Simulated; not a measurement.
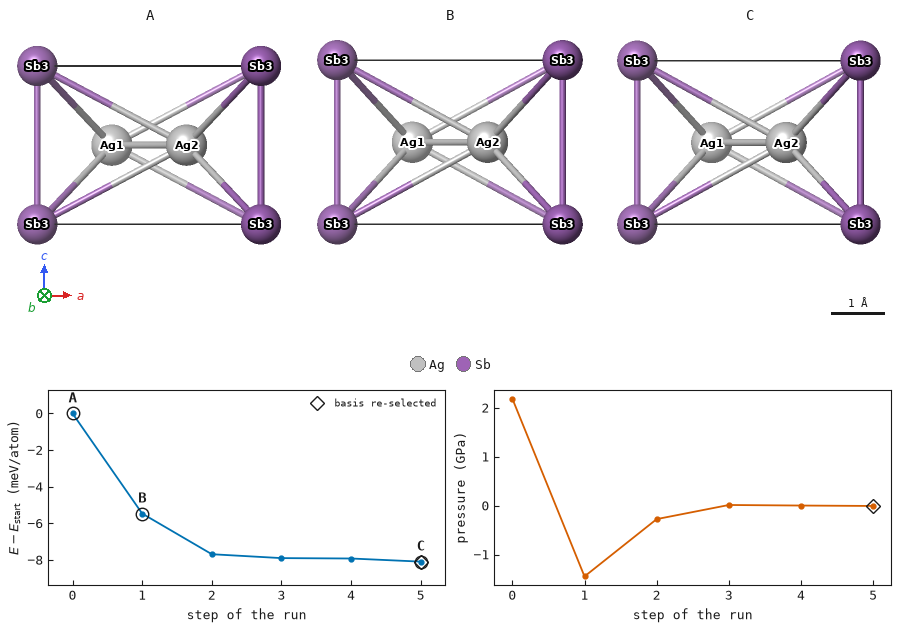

Frames of a relaxation of a crystal of Ag$_{2}$Sb (a generated structure, set up in P6/mmm), marked on the history of the run. The picture is a ball-and-stick view of the cell of the calculation, seen along the b axis.

Level of theory: DFT PBE, scalar-relativistic, plane waves, PAW. Settings: plane-wave cutoff 420 eV; k-point mesh 12 × 12 × 16; occupations gaussian; smearing width 0.1 eV; no spin polarisation; cell and atoms relaxed; force threshold 0.01 eV/Å; at most 80 steps.

Question: What happens along the run?

Answer: The atoms keep their places relative to the cell (all moves are under 0.005 Å). The drawn cell changes as follows: a = b 4.909 → 4.898 Å (−0.2 %), c 3.009 → 3.109 Å (+3.3 %); the volume changes by +2.9 %. Among the contacts that change: Ag1–Ag1 3.009 → 3.109 Å, Sb3–Sb3 3.009 → 3.109 Å, Ag1–Sb3 3.209 → 3.227 Å, Ag1–Ag2 2.834 → 2.828 Å. The space group stays P6/mmm (No. 191). The energy falls by 8.1 meV per atom in 4 accepted moves (5 points after the start). All forces vanish by symmetry, so only the cell relaxes. The pressure goes from 2.19 to −0.01 GPa. At 1 point the geometry stayed and the basis and grid were re-selected for the new cell (energy shift of 0.2 meV per atom at most each time). Cost: 45 s on 1 thread of Intel(R) Xeon(R) 6975P-C (Granite Rapids) (shared host), peak memory 0.61 GiB. Energy changes below include the shifts from bases selected anew. From step 0 to 1: volume +5.1 %, energy −5.5 meV per atom. From step 1 to 5: volume −2.1 %, energy −2.6 meV per atom.
